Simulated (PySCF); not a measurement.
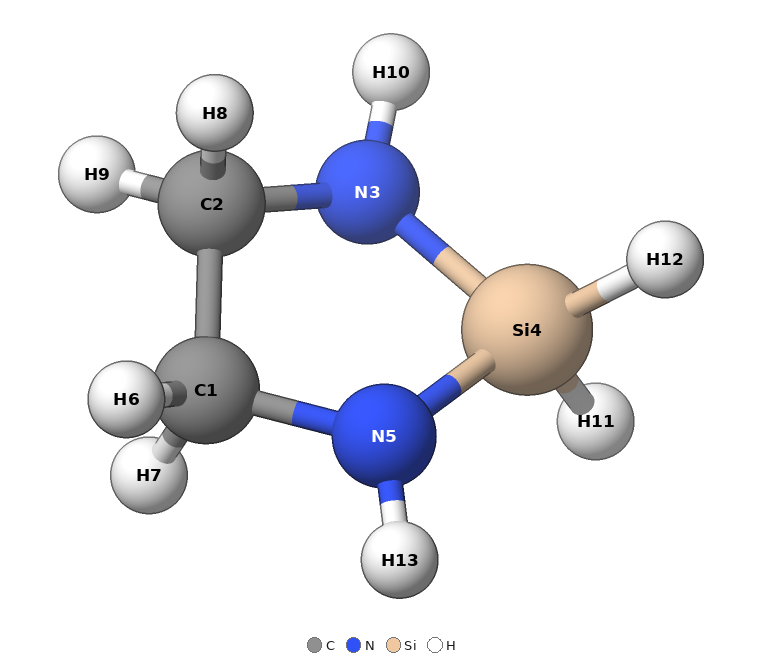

The computed structure is the end point of a GFN2-xTB optimisation. No frequency run is at hand to confirm it as a minimum. Method: delta-SCF UKS SCAN, pcX-2 on the ionised atom, pcseg-1 elsewhere, spin-free X2C (PySCF 2.14.0).

Give the core-electron binding energies (to vacuum; p and d levels without spin–orbit splitting) of C1 1s, N3 1s, Si4 1s, Si4 2p.

```json
{"atom": "C1", "level": "1s", "binding energy (eV)": "291.4"}
{"atom": "N3", "level": "1s", "binding energy (eV)": "404.1"}
{"atom": "Si4", "level": "1s", "binding energy (eV)": "1846.5"}
{"atom": "Si4", "level": "2p", "binding energy (eV)": "106.9"}
```

The geometry is semi-empirical. Around Si such bond lengths and angles can be off by a tenth of an ångström or more and by several degrees, and values that hang on the shape move with them.

Time and hardware: the PySCF run behind this (13 atoms in its input) needed 28 s (wall time) on one thread (processor not recorded).
